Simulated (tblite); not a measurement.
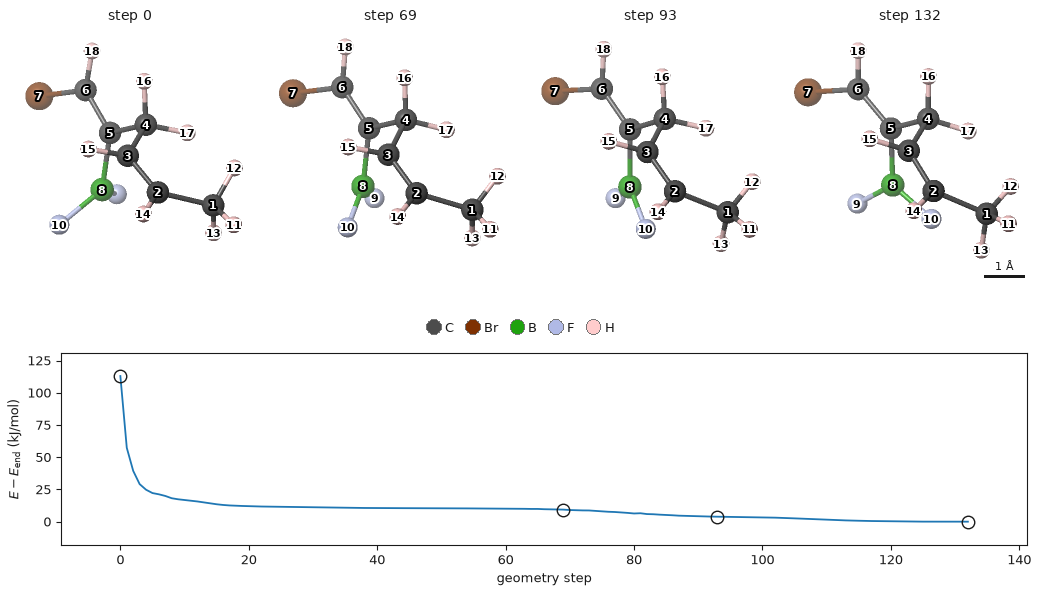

Frames of a relaxation of C$_{6}$H$_{8}$BBrF$_{2}$, marked on the history of the run. Style: ball-and-stick. Shown from a free direction.

Computed with tblite 0.8.0, GFN2-xTB geometry optimisation, gas phase. 

Q: What happens along the run?

A: The atom that moves furthest after the best rigid fit is F10 (2.33 Å). By element the largest moves are F 2.33 Å, H 0.62 Å, Br 0.36 Å, B 0.30 Å, C 0.27 Å. Among the contacts that change: Br7–B8 3.151 → 3.342 Å, B8–F10 1.452 → 1.320 Å, C4–H16 1.143 → 1.093 Å, C6–Br7 1.920 → 1.880 Å. Among the angles between lasting bonds that change: C5–B8–F9 115.6° → 124.9°, Br7–C6–H18 120.0° → 111.8°, C4–C3–H15 119.6° → 113.8°. Among other motions, groups turn about C1–C2 by about 20°. After 132 geometry steps the energy has fallen by 113.0 kJ/mol. The run took 2.1 s on 1 thread of Arm Neoverse N1 (shared host). From step 0 to 69: F10 moves most (0.80 Å), energy −103.6 kJ/mol. From step 69 to 93: F10 moves most (0.97 Å), energy −5.49 kJ/mol. From step 93 to 132: F10 moves most (0.86 Å), energy −3.87 kJ/mol.

```csv
step,"E − E(0), kJ/mol"
0,0.00
1,-55.67
2,-73.55
3,-83.81
4,-88.18
5,-90.78
6,-91.75
7,-93.02
8,-94.79
9,-95.61
10,-96.18
16,-100.01
23,-101.29
29,-101.72
36,-102.28
42,-102.46
49,-102.55
55,-102.71
61,-102.89
68,-103.54
74,-104.65
81,-106.43
87,-108.32
93,-109.10
100,-109.62
106,-110.61
113,-111.99
119,-112.65
126,-112.95
132,-112.97
```
